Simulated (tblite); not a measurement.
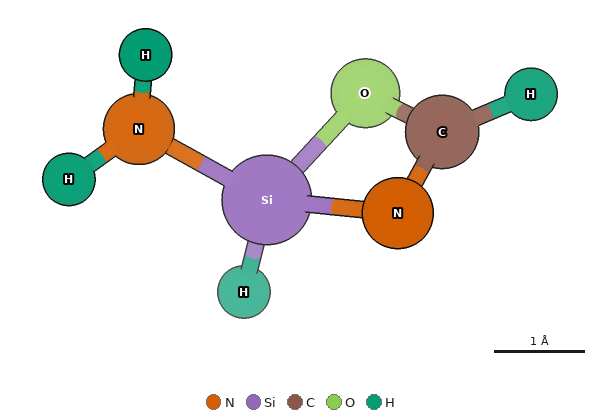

*The structure (ball-and-stick view, seen at a tilt).*

CH$_{4}$N$_{2}$OSi: frequency calculation

CH$_{4}$N$_{2}$OSi, computed with GFN2-xTB, R-SCC (tblite 0.8.0).

The geometry was optimised with GFN2-xTB.

The input (run.py):
```python
import json
import numpy as np
from tblite.interface import Calculator
from tblite.interface import symbols_to_numbers
from ase.data import atomic_masses

symbols = list(map(str, np.loadtxt("geom.xyz", skiprows=2, usecols=0, dtype=str, ndmin=1)))
numbers = np.array(symbols_to_numbers(symbols))
positions = np.loadtxt("geom.xyz", skiprows=2, usecols=(1, 2, 3), ndmin=2) / 0.5291772

tb = Calculator("GFN2-xTB", numbers, positions, charge=0, uhf=0)
tb.set("verbosity", 0)
tb.set("accuracy", 0.01)
wfn = tb.singlepoint()
h = 0.005  # bohr
n = positions.size
H, D = np.zeros((n, n)), np.zeros((n, 3))
for a in range(n):
    g, d = [], []
    for sign in (1, -1):
        x = positions.ravel().copy()
        x[a] += sign * h
        tb.update(x.reshape(-1, 3))
        y = tb.singlepoint()
        g.append(y.get('gradient').ravel())
        d.append(y.get('dipole'))
    H[a], D[a] = (g[0] - g[1]) / (2 * h), (d[0] - d[1]) / (2 * h)
mass = np.repeat(atomic_masses[numbers], 3)
H = (H + H.T) / 2 / np.sqrt(np.outer(mass, mass))
# project out translations and rotations
com = positions - atomic_masses[numbers] @ positions / atomic_masses[numbers].sum()
T = [np.tile(v, len(numbers)) for v in np.eye(3)] + [np.cross(com, v).ravel() for v in np.eye(3)]
U, sv, _ = np.linalg.svd((np.array(T) * np.sqrt(mass)).T)
Q = U[:, (sv > 1e-3 * sv.max()).sum():]
w, V = np.linalg.eigh(Q.T @ H @ Q)
freq = np.sign(w) * np.sqrt(np.abs(w)) * 5140.487
inten = (((Q @ V).T / np.sqrt(mass)) @ D) ** 2
inten = inten.sum(axis=1) * 974.88
print(f"E = {wfn.get('energy'):.8f} Eh, max gradient {np.abs(wfn.get('gradient')).max():.2e} Eh/bohr")
print("mode   frequency/cm^-1   IR/(km/mol)")
for i, (v, s) in enumerate(zip(freq, inten), 1):
    print(f"{i:4d} {v:14.2f} {s:14.3f}")
zpe = freq[freq > 0].sum() / 2 / 219474.63
print(f"imaginary modes: {(freq < -10).sum()}, zero-point energy {zpe:.6f} Eh = {zpe * 27.211386:.4f} eV")
out = {k: np.asarray(wfn.get(k)).tolist() for k in ("energy", "gradient", "charges", "dipole", "orbital-energies", "orbital-occupations")}
out.update(symbols=symbols, positions=(positions * 0.529177210903).tolist(), frequencies=freq.tolist(), intensities=inten.tolist(), zpe=zpe)
json.dump(out, open("results.json", "w"))
```

File geom.xyz:
```
9

N      0.257652     0.712386     1.539148
Si    -0.181035    -0.461527     0.377803
N      0.800792    -0.837266    -1.066381
C     -0.080472    -0.180388    -1.716451
O     -1.029158     0.330784    -0.931839
H      0.640884     0.398457     2.413241
H      0.710745     1.559709     1.233602
H     -1.002776    -1.507600     0.932262
H     -0.116612    -0.014564    -2.781375
```

Run on 1 thread of Intel Xeon @ 2.50GHz (Skylake/Cascade Lake), 189 GiB of memory available, shared host.

Command:
```bash
python run.py
```

What the program printed:
```
E = -15.83944324 Eh, max gradient 2.58e-05 Eh/bohr
mode   frequency/cm^-1   IR/(km/mol)
   1         140.24         12.849
   2         163.06          1.583
   3         226.86         13.283
   4         423.40         66.312
   5         452.84         46.407
   6         500.65        241.170
   7         570.19         21.880
   8         610.83         38.080
   9         655.45        121.198
  10         820.69        108.237
  11         900.73          0.038
  12         913.74         39.271
  13         972.13        273.440
  14        1123.38        126.614
  15        1235.76        121.695
  16        1492.95         74.419
  17        1586.73        248.352
  18        2454.43        242.523
  19        3084.24         60.393
  20        3468.81         15.695
  21        3531.19          3.150
imaginary modes: 0, zero-point energy 0.057702 Eh = 1.5702 eV
```

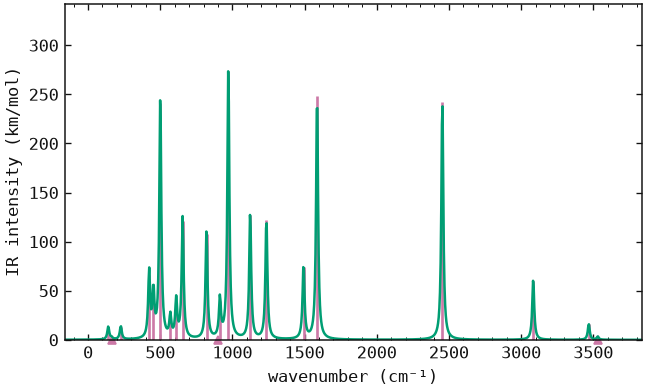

*Harmonic infrared spectrum, unscaled: sticks (degenerate modes added up, dark ones marked on the axis) with a Lorentzian envelope of 16 cm⁻¹ full width, scaled to the tallest stick.*

21 modes from 140 to 3531 cm⁻¹, none imaginary. The strongest line is at 972 cm⁻¹ (273 km/mol).

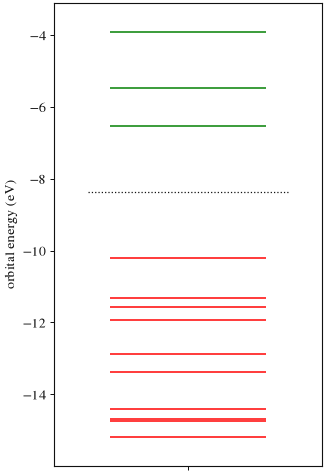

*Orbital energies near the frontier; the dotted line parts filled from empty levels, and levels within 0.02 eV of each other stand side by side.*

Highest filled −10.22 eV, lowest empty −6.55 eV, 3.67 eV apart.

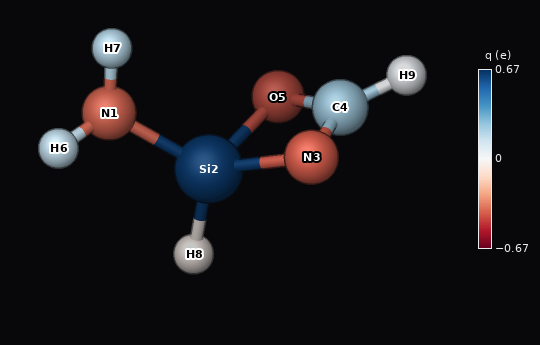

*Mulliken charges, as the colour of each atom (ball-and-stick view, seen at a tilt; atoms are numbered from 1 in the order of the input).*

By element: N −0.40 to −0.39, Si +0.64, C +0.23, O −0.42 and H −0.04 to +0.19 e.

Results in brief:

- outcome: converged
- total energy: −15.839443 hartree
- basis functions: 29
- largest force: 0.002 eV/Å
- HOMO: −10.22 eV
- LUMO: −6.55 eV
- zero-point energy: 0.057702 hartree
- dipole moment: 2.18 D
- wavenumbers, lowest and highest: 140 and 3531 cm⁻¹
- wall time: 1.4 s
- peak memory: 0.067 GiB
